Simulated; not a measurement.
**Geometry relaxation of Si40H16O (part 1 of 5)**

The run: geometry relaxation of Si40H16O (slab, 57 atoms in the cell). Method and program: DFT PBE, scalar-relativistic, plane waves, PAW, PAW set soft_1, spin-polarised.

The input holds or restrains some coordinates. Forces given for the steps count only the free coordinates. It belongs to a series of runs on one base structure; here: end point B relaxed.

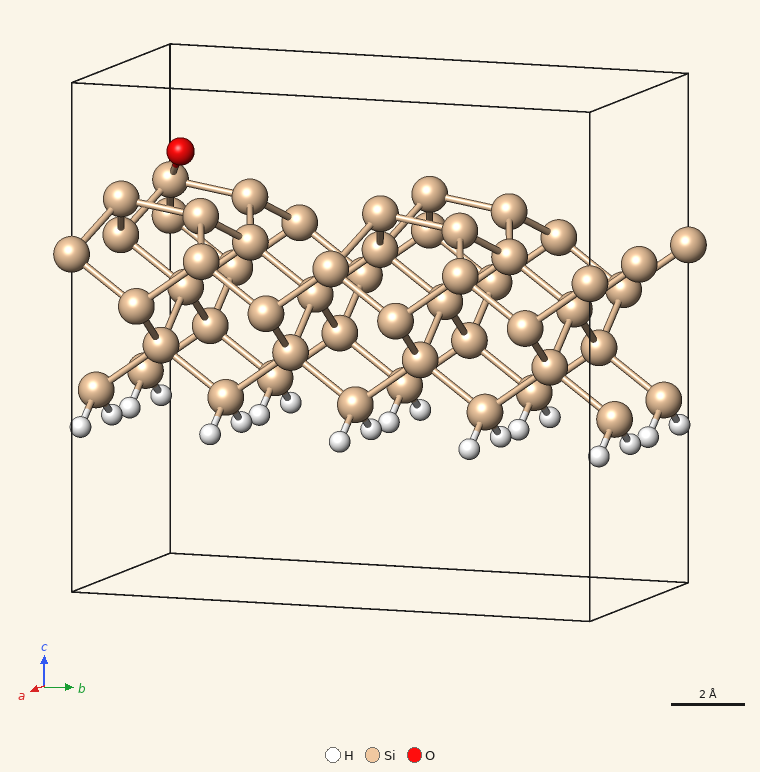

Fig. 1: The structure as given in the input (ball-and-stick view of the cell of the calculation, with the vacuum cut short, seen slightly off an axis). An atom can appear more than once, as a periodic image.

### Input file
```yaml
crystal:
  lattice:
    - [7.67918, 0.0, 0.0]
    - [0.0, 15.358359, 0.0]
    - [0.0, 0.0, 19.2555]
  atoms:
    - { symbol: H, position: [0.40939201, 0.0, 0.05193321] }
    - { symbol: H, position: [0.09060797, 0.0, 0.05193321] }
    - { symbol: H, position: [0.90939198, 0.0, 0.05193321] }
    - { symbol: H, position: [0.59060795, 0.0, 0.05193321] }
    - { symbol: H, position: [0.40939201, 0.25, 0.05193321] }
    - { symbol: H, position: [0.09060797, 0.25, 0.05193321] }
    - { symbol: H, position: [0.90939198, 0.25, 0.05193321] }
    - { symbol: H, position: [0.59060795, 0.25, 0.05193321] }
    - { symbol: H, position: [0.40939201, 0.50000001, 0.05193321] }
    - { symbol: H, position: [0.09060797, 0.50000001, 0.05193321] }
    - { symbol: H, position: [0.90939198, 0.50000001, 0.05193321] }
    - { symbol: H, position: [0.59060795, 0.50000001, 0.05193321] }
    - { symbol: H, position: [0.40939201, 0.75000001, 0.05193321] }
    - { symbol: H, position: [0.09060797, 0.75000001, 0.05193321] }
    - { symbol: H, position: [0.90939198, 0.75000001, 0.05193321] }
    - { symbol: H, position: [0.59060795, 0.75000001, 0.05193321] }
    - { symbol: Si, position: [0.24999999, 0.0, 0.09688141] }
    - { symbol: Si, position: [0.74999997, 0.0, 0.09688141] }
    - { symbol: Si, position: [0.24999999, 0.25, 0.09688141] }
    - { symbol: Si, position: [0.74999997, 0.25, 0.09688141] }
    - { symbol: Si, position: [0.24999999, 0.50000001, 0.09688141] }
    - { symbol: Si, position: [0.74999997, 0.50000001, 0.09688141] }
    - { symbol: Si, position: [0.24999999, 0.75000001, 0.09688141] }
    - { symbol: Si, position: [0.74999997, 0.75000001, 0.09688141] }
    - { symbol: Si, position: [0.24999999, 0.125, 0.16738075] }
    - { symbol: Si, position: [0.74999997, 0.125, 0.16738075] }
    - { symbol: Si, position: [0.24999999, 0.37500001, 0.16738075] }
    - { symbol: Si, position: [0.74999997, 0.37500001, 0.16738075] }
    - { symbol: Si, position: [0.24999999, 0.62500001, 0.16738075] }
    - { symbol: Si, position: [0.74999997, 0.62500001, 0.16738075] }
    - { symbol: Si, position: [0.24999999, 0.87500002, 0.16738075] }
    - { symbol: Si, position: [0.74999997, 0.87500002, 0.16738075] }
    - { symbol: Si, position: [0.0, 0.125, 0.23788009] }
    - { symbol: Si, position: [0.49999998, 0.125, 0.23788009] }
    - { symbol: Si, position: [0.0, 0.37500001, 0.23788009] }
    - { symbol: Si, position: [0.49999998, 0.37500001, 0.23788009] }
    - { symbol: Si, position: [0.0, 0.62500001, 0.23788009] }
    - { symbol: Si, position: [0.49999998, 0.62500001, 0.23788009] }
    - { symbol: Si, position: [0.0, 0.87500002, 0.23788009] }
    - { symbol: Si, position: [0.49999998, 0.87500002, 0.23788009] }
    - { symbol: Si, position: [0.0, 0.0, 0.30837942] }
    - { symbol: Si, position: [0.49999998, 0.0, 0.30837942] }
    - { symbol: Si, position: [0.0, 0.25, 0.30837942] }
    - { symbol: Si, position: [0.49999998, 0.25, 0.30837942] }
    - { symbol: Si, position: [0.0, 0.50000001, 0.30837942] }
    - { symbol: Si, position: [0.49999998, 0.50000001, 0.30837942] }
    - { symbol: Si, position: [0.0, 0.75000001, 0.30837942] }
    - { symbol: Si, position: [0.49999998, 0.75000001, 0.30837942] }
    - { symbol: Si, position: [0.24999999, 0.04845345, 0.37680143] }
    - { symbol: Si, position: [0.74999997, 0.04845345, 0.37680143] }
    - { symbol: Si, position: [0.24999999, 0.20154656, 0.35810548] }
    - { symbol: Si, position: [0.74999997, 0.20154656, 0.35810548] }
    - { symbol: Si, position: [0.24999999, 0.54845346, 0.37680143] }
    - { symbol: Si, position: [0.74999997, 0.54845346, 0.37680143] }
    - { symbol: Si, position: [0.24999999, 0.70154657, 0.35810548] }
    - { symbol: Si, position: [0.74999997, 0.70154657, 0.35810548] }
    - { symbol: O, position: [0.41666665, 0.09948448, 0.42925398], spin: 1.0 }
magnetization:
  spin_polarized: true
basis:
  ecutwfc: 420.0
kpoints:
  mp_grid: { grid: [2, 1, 1] }
hamiltonian:
  xc: pbe
  pseudopotentials: { kind: paw, paw: { folder: soft_1 } }
scf:
  occupations: { method: fermi_dirac, width: 0.05 }
  lower_state_search: "off"
relax:
  f_tol: 0.03
  max_steps: 60
  adjacent_minimum: "off"
  constraints:
    - { sites: [0, 1, 2, 3, 4, 5, 6, 7, 8, 9, 10, 11, 12, 13, 14, 15, 16, 17, 18, 19, 20, 21, 22, 23] }
output:
  write_density: true
  write_potential: true
  elf: true
  volumetric_format: npy
```

Launch command:
```bash
dft run input.yaml --threads 4 --pin off --max-ram 10240MiB --backend cpu --events-out ev --progress --plain --runs-dir out
```

### Output
```
Engine: dft, aarch64-unknown-linux-gnu
Pseudopotentials: kind: paw
Pseudopotential: H, paw, valence charge 1, recommended cutoff 420 eV (normal), [file]
Pseudopotential: Si, paw, valence charge 4, recommended cutoff 420 eV (normal), [file]
Pseudopotential: O, paw, valence charge 6, recommended cutoff 420 eV (normal), [file]
Functional definition: PBE
  parameter kappa = 0.804
  parameter beta = 0.06672455060314922
  exchange = pbe_x(kappa = kappa, mu = beta*pi^2/3)
  correlation = pbe_c(beta = beta)
Crystal: 57 atoms, lattice volume = 2270.986 Å³
Basis set: ecut = 420 eV, 44435 PW (Γ), exchange–correlation on 108×216×270 points (8 copies of the dense FFT grid, shifted against one another)
Bands: 149, of which v1, the nominal top of the filled ones, is band 91 counted from 1 (90 counted from 0)
Symmetry: 1 space group operations
Space group: P1 (ITA 1), of the structure as read, at distance tolerance 1.3e-4 Å
Magnetic group: BNS 1.1 (UNI 1), of the structure as read, at distance tolerance 1.3e-4 Å
k-points: 2
Non-local potential: H, projectors of the file, l = 0: 2, l = 1: 1
Non-local potential: Si, projectors of the file, l = 0: 2, l = 1: 2, l = 2: 1
Non-local potential: O, projectors of the file, l = 0: 2, l = 1: 2, l = 2: 1
PAW form: soft (Blöchl's): semilocal exchange-correlation on the pseudo side does not see the compensation charge
PAW one-centre angular grid: H, 110 points (default); XC on 64 Gauss nodes
PAW one-centre angular grid: Si, 110 points (default); XC on 64 Gauss nodes
PAW one-centre angular grid: O, 110 points (default); XC on 64 Gauss nodes
Initial density: superposition of atomic densities (neutral atoms: chi_scale 0, normalization atom)
Starting moments: Σ|m| = 1 μB on 1 of 57 sites
Initial wavefunctions: pseudopotential atomic-orbital guess
Functional: x = pbe(κ = 0.804, μ = 0.2195149727645171), c = pbe(β = 0.06672455060314922)
SCF iter   1: F=—  HF=-26247.683185 eV  |F-HF|=—  |Δ(HF+E_count)|=         —  Δρ=2.35e-2 (↑1.92e-2 ↓2.35e-2)  dr2=4.51e1  dr2_m=6.27e-1  M=0.090 μB ∫|m|=0.317 μB  β_m=0.30  ethr=3.10e-3  ⟨swp⟩=8.5  Hψ=3635  notcnv=0  defer=96
preconditioner: auto → LDOS  [metal: Δε(μ)=0.042 eV  Ē_g=8.550 eV  σ=0.050 eV  W_gap=0.20  n_scr=214 (ndim 8)  ℏωp=10.5 eV  f_vac=0.489  D(μ)=17.41/eV (n_scr^D=64)]
spin=Collinear: LDOS preconditioning applied to the charge; magnetization (m = ρ↑ − ρ↓) channel mixes plain (no charge-response kernel on spin).
SCF iter   2: F=—  HF=-26240.588642 eV  |F-HF|=—  |Δ(HF+E_count)|=    7.09e0  Δρ=1.46e-2 (↑1.24e-2 ↓1.46e-2)  dr2=1.86e1  dr2_m=2.74e-1  M=0.114 μB ∫|m|=0.334 μB  β_m=0.30  ethr=3.10e-3  ⟨swp⟩=3.0  Hψ=1157  notcnv=0  defer=176
SCF iter   3: F=—  HF=-26236.364570 eV  |F-HF|=—  |Δ(HF+E_count)|=    4.22e0  Δρ=6.50e-3 (↑6.50e-3 ↓3.94e-3)  dr2=4.37e0  dr2_m=6.04e-2  M=0.231 μB ∫|m|=0.516 μB  β_m=0.30  ethr=3.10e-3  ⟨swp⟩=3.0  Hψ=953  notcnv=0  defer=175
SCF iter   4: F=—  HF=-26236.181995 eV  |F-HF|=—  |Δ(HF+E_count)|=   1.83e-1  Δρ=3.48e-3 (↑3.48e-3 ↓2.40e-3)  dr2=1.41e0  dr2_m=6.61e-2  M=0.173 μB ∫|m|=0.399 μB  β_m=0.30  ethr=2.40e-3  ⟨swp⟩=2.2  Hψ=642  notcnv=0  defer=174
SCF iter   5: F=—  HF=-26236.086641 eV  |F-HF|=—  |Δ(HF+E_count)|=   9.54e-2  Δρ=2.02e-3 (↑2.02e-3 ↓1.61e-3)  dr2=4.09e-1  dr2_m=4.52e-2  M=0.161 μB ∫|m|=0.362 μB  β_m=0.30  ethr=7.75e-4  ⟨swp⟩=2.0  Hψ=485  notcnv=0  defer=174
SCF iter   6: F=—  HF=-26236.070684 eV  |F-HF|=—  |Δ(HF+E_count)|=   1.60e-2  Δρ=1.40e-3 (↑1.40e-3 ↓1.30e-3)  dr2=7.04e-2  dr2_m=3.31e-2  M=0.148 μB ∫|m|=0.329 μB  β_m=0.30  ethr=2.25e-4  ⟨swp⟩=3.5  Hψ=691  notcnv=0  defer=174
SCF iter   7: F=—  HF=-26236.073976 eV  |F-HF|=—  |Δ(HF+E_count)|=   3.29e-3  Δρ=1.37e-3 (↑8.86e-4 ↓1.37e-3)  dr2=4.10e-2  dr2_m=2.40e-2  M=0.138 μB ∫|m|=0.303 μB  β_m=0.30  ethr=3.87e-5  ⟨swp⟩=1.8  Hψ=542  notcnv=0  defer=174
SCF iter   8: F=—  HF=-26236.077710 eV  |F-HF|=—  |Δ(HF+E_count)|=   3.73e-3  Δρ=9.75e-4 (↑8.24e-4 ↓9.75e-4)  dr2=1.24e-2  dr2_m=1.62e-2  M=0.136 μB ∫|m|=0.289 μB  β_m=0.30  ethr=2.25e-5  ⟨swp⟩=1.8  Hψ=671  notcnv=0  defer=174
SCF iter   9: F=—  HF=-26236.080431 eV  |F-HF|=—  |Δ(HF+E_count)|=   2.72e-3  Δρ=8.27e-4 (↑6.54e-4 ↓8.27e-4)  dr2=5.30e-3  dr2_m=1.11e-2  M=0.134 μB ∫|m|=0.277 μB  β_m=0.30  ethr=6.82e-6  ⟨swp⟩=1.5  Hψ=520  notcnv=0  defer=174
Mixer restart at iter 9: flushing history
spin-set hold released at iteration 9 (site moments contracting): the magnetisation degrees of freedom join the quasi-Newton model from the next iteration; the mixer history was flushed
SCF iter  10: F=—  HF=-26236.082713 eV  |F-HF|=—  |Δ(HF+E_count)|=   2.28e-3  Δρ=6.86e-4 (↑5.51e-4 ↓6.86e-4)  dr2=4.00e-3  dr2_m=7.74e-3  M=0.133 μB ∫|m|=0.270 μB  β_m=0.44  ethr=2.91e-6  ⟨swp⟩=1.8  Hψ=596  notcnv=0  defer=174
SCF iter  11: F=—  HF=-26236.087831 eV  |F-HF|=—  |Δ(HF+E_count)|=   5.12e-3  Δρ=2.64e-4 (↑2.08e-4 ↓2.64e-4)  dr2=1.00e-3  dr2_m=1.10e-3  M=0.134 μB ∫|m|=0.278 μB  β_m=0.66  ethr=2.20e-6  ⟨swp⟩=2.2  Hψ=793  notcnv=0  defer=174
SCF iter  12: F=—  HF=-26236.089540 eV  |F-HF|=—  |Δ(HF+E_count)|=   1.71e-3  Δρ=1.08e-4 (↑1.08e-4 ↓1.04e-4)  dr2=2.68e-4  dr2_m=2.21e-4  M=0.138 μB ∫|m|=0.345 μB  β_m=0.83  ethr=5.51e-7  ⟨swp⟩=3.0  Hψ=902  notcnv=0  defer=174
SCF iter  13: F=—  HF=-26236.090960 eV  |F-HF|=—  |Δ(HF+E_count)|=   1.42e-3  Δρ=1.47e-4 (↑1.47e-4 ↓1.26e-4)  dr2=1.97e-4  dr2_m=3.79e-4  M=0.138 μB ∫|m|=0.467 μB  β_m=0.92  ethr=1.47e-7  ⟨swp⟩=3.0  Hψ=868  notcnv=0  defer=174
SCF iter  14: F=—  HF=-26236.092380 eV  |F-HF|=—  |Δ(HF+E_count)|=   1.42e-3  Δρ=1.78e-4 (↑1.78e-4 ↓1.49e-4)  dr2=2.17e-4  dr2_m=5.48e-4  M=0.126 μB ∫|m|=0.569 μB  β_m=0.96  ethr=1.08e-7  ⟨swp⟩=3.0  Hψ=852  notcnv=0  defer=174
SCF iter  15: F=—  HF=-26236.092256 eV  |F-HF|=—  |Δ(HF+E_count)|=   1.24e-4  Δρ=1.76e-4 (↑1.76e-4 ↓1.46e-4)  dr2=2.15e-4  dr2_m=5.32e-4  M=0.130 μB ∫|m|=0.561 μB  β_m=0.84  ethr=1.08e-7  ⟨swp⟩=1.0  Hψ=422  notcnv=0  defer=174
SCF iter  16: F=—  HF=-26236.090585 eV  |F-HF|=—  |Δ(HF+E_count)|=   1.67e-3  Δρ=1.34e-4 (↑1.34e-4 ↓1.10e-4)  dr2=1.82e-4  dr2_m=3.00e-4  M=0.196 μB ∫|m|=0.419 μB  β_m=0.99  ethr=1.08e-7  ⟨swp⟩=3.2  Hψ=1018  notcnv=0  defer=174
SCF iter  17: F=—  HF=-26236.089886 eV  |F-HF|=—  |Δ(HF+E_count)|=   6.99e-4  Δρ=1.07e-4 (↑1.07e-4 ↓8.91e-5)  dr2=1.88e-4  dr2_m=1.92e-4  M=0.293 μB ∫|m|=0.347 μB  β_m=0.99  ethr=9.99e-8  ⟨swp⟩=3.2  Hψ=961  notcnv=0  defer=174
SCF iter  18: F=—  HF=-26236.090019 eV  |F-HF|=—  |Δ(HF+E_count)|=   1.33e-4  Δρ=1.06e-4 (↑1.06e-4 ↓9.38e-5)  dr2=1.41e-4  dr2_m=2.00e-4  M=0.331 μB ∫|m|=0.366 μB  β_m=1.00  ethr=9.99e-8  ⟨swp⟩=2.0  Hψ=582  notcnv=0  defer=174
SCF iter  19: F=—  HF=-26236.090401 eV  |F-HF|=—  |Δ(HF+E_count)|=   3.82e-4  Δρ=1.11e-4 (↑1.11e-4 ↓1.06e-4)  dr2=1.26e-4  dr2_m=2.38e-4  M=0.396 μB ∫|m|=0.430 μB  β_m=1.00  ethr=7.73e-8  ⟨swp⟩=3.0  Hψ=727  notcnv=0  defer=174
SCF iter  20: F=—  HF=-26236.090457 eV  |F-HF|=—  |Δ(HF+E_count)|=   5.64e-5  Δρ=1.11e-4 (↑1.11e-4 ↓1.07e-4)  dr2=1.21e-4  dr2_m=2.40e-4  M=0.399 μB ∫|m|=0.434 μB  β_m=1.00  ethr=6.91e-8  ⟨swp⟩=1.0  Hψ=422  notcnv=0  defer=174
SCF iter  21: F=—  HF=-26236.090539 eV  |F-HF|=—  |Δ(HF+E_count)|=   8.24e-5  Δρ=1.12e-4 (↑1.12e-4 ↓1.03e-4)  dr2=2.07e-4  dr2_m=2.31e-4  M=0.397 μB ∫|m|=0.435 μB  β_m=1.00  ethr=6.62e-8  ⟨swp⟩=2.0  Hψ=654  notcnv=0  defer=174
SCF iter  22: F=—  HF=-26236.090686 eV  |F-HF|=—  |Δ(HF+E_count)|=   1.47e-4  Δρ=1.14e-4 (↑1.14e-4 ↓1.05e-4)  dr2=1.85e-4  dr2_m=2.39e-4  M=0.409 μB ∫|m|=0.447 μB  β_m=0.14  ethr=6.62e-8  ⟨swp⟩=2.0  Hψ=437  notcnv=0  defer=174
SCF iter  23: F=—  HF=-26236.090453 eV  |F-HF|=—  |Δ(HF+E_count)|=   2.33e-4  Δρ=1.07e-4 (↑1.07e-4 ↓1.05e-4)  dr2=1.05e-4  dr2_m=2.26e-4  M=0.388 μB ∫|m|=0.426 μB  β_m=1.00  ethr=6.62e-8  ⟨swp⟩=2.0  Hψ=696  notcnv=0  defer=174
SCF iter  24: F=—  HF=-26236.091573 eV  |F-HF|=—  |Δ(HF+E_count)|=   1.12e-3  Δρ=1.23e-4 (↑1.23e-4 ↓1.18e-4)  dr2=1.06e-4  dr2_m=2.94e-4  M=0.448 μB ∫|m|=0.494 μB  β_m=1.00  ethr=5.79e-8  ⟨swp⟩=3.0  Hψ=1095  notcnv=0  defer=174
SCF iter  25: F=—  HF=-26236.091520 eV  |F-HF|=—  |Δ(HF+E_count)|=   5.33e-5  Δρ=1.23e-4 (↑1.23e-4 ↓1.19e-4)  dr2=9.68e-5  dr2_m=2.97e-4  M=0.423 μB ∫|m|=0.485 μB  β_m=0.79  ethr=5.79e-8  ⟨swp⟩=2.2  Hψ=688  notcnv=0  defer=174
SCF iter  26: F=—  HF=-26236.090823 eV  |F-HF|=—  |Δ(HF+E_count)|=   6.97e-4  Δρ=1.12e-4 (↑1.12e-4 ↓1.06e-4)  dr2=9.09e-5  dr2_m=2.41e-4  M=0.375 μB ∫|m|=0.422 μB  β_m=0.45  ethr=5.32e-8  ⟨swp⟩=3.0  Hψ=808  notcnv=0  defer=174
SCF iter  27: F=—  HF=-26236.091310 eV  |F-HF|=—  |Δ(HF+E_count)|=   4.87e-4  Δρ=1.15e-4 (↑1.15e-4 ↓1.11e-4)  dr2=9.10e-5  dr2_m=2.58e-4  M=0.407 μB ∫|m|=0.454 μB  β_m=0.78  ethr=5.00e-8  ⟨swp⟩=3.0  Hψ=784  notcnv=0  defer=174
[...]
Mixer restart at iter 40: flushing history
  greatest PAW one-centre occupation: 0.877 electrons in one spin orbital (limit 2), on the O atom at site 56 (counted from 0), in its partial waves of l = 0
relax step   1: F+E_penalty+E_count = -26236.13355721 eV  Δ(F+E_penalty+E_count) = +0.000e0 eV  max|allowed force component| = 2.932e0 eV/Å  Δτ_max = 0.0000 Å  (45 SCF iters, dr2 threshold 2.25e-5 eV, accepted)
Initial density: handed on by an earlier stage of this run
Starting moments: Σ|m| = 1 μB on 1 of 57 sites; this step starts from the density that it was given
Initial wavefunctions: those handed on with the density
preconditioner: auto → LDOS  [metal: Δε(μ)=0.049 eV  Ē_g=8.175 eV  σ=0.050 eV  W_gap=0.23  n_scr=214 (ndim 8)  ℏωp=10.5 eV  f_vac=0.522  D(μ)=12.41/eV (n_scr^D=40)]
spin=Collinear: LDOS preconditioning applied to the charge; magnetization (m = ρ↑ − ρ↓) channel mixes plain (no charge-response kernel on spin).
  greatest PAW one-centre occupation: 0.876 electrons in one spin orbital (limit 2), on the O atom at site 56 (counted from 0), in its partial waves of l = 0
relax step   2: F+E_penalty+E_count = -26237.26294443 eV  Δ(F+E_penalty+E_count) = -1.129e0 eV  max|allowed force component| = 2.165e0 eV/Å  Δτ_max = 0.1950 Å  (17 SCF iters, dr2 threshold 1.00e-4 eV, accepted)
preconditioner: auto → LDOS  [metal: Δε(μ)=0.022 eV  Ē_g=8.197 eV  σ=0.050 eV  W_gap=0.11  n_scr=214 (ndim 8)  ℏωp=10.5 eV  f_vac=0.523  D(μ)=11.27/eV (n_scr^D=30)]
spin=Collinear: LDOS preconditioning applied to the charge; magnetization (m = ρ↑ − ρ↓) channel mixes plain (no charge-response kernel on spin).
  greatest PAW one-centre occupation: 0.875 electrons in one spin orbital (limit 2), on the O atom at site 56 (counted from 0), in its partial waves of l = 0
relax step   3: F+E_penalty+E_count = -26237.79901506 eV  Δ(F+E_penalty+E_count) = -5.361e-1 eV  max|allowed force component| = 1.948e0 eV/Å  Δτ_max = 0.1947 Å  (17 SCF iters, dr2 threshold 1.00e-4 eV, accepted)
preconditioner: auto → LDOS  [metal: Δε(μ)=0.040 eV  Ē_g=8.223 eV  σ=0.050 eV  W_gap=0.20  n_scr=214 (ndim 8)  ℏωp=10.5 eV  f_vac=0.523  D(μ)=7.92/eV (n_scr^D=14)]
spin=Collinear: LDOS preconditioning applied to the charge; magnetization (m = ρ↑ − ρ↓) channel mixes plain (no charge-response kernel on spin).
  greatest PAW one-centre occupation: 0.874 electrons in one spin orbital (limit 2), on the O atom at site 56 (counted from 0), in its partial waves of l = 0
```

Time and hardware: a run of the PBE relaxation behind this (57 atoms in its input) took 18 min of wall time on 4 threads of Arm Neoverse V1, with a peak memory of 6.8 GiB. The host was shared with other jobs. The program was a development build.
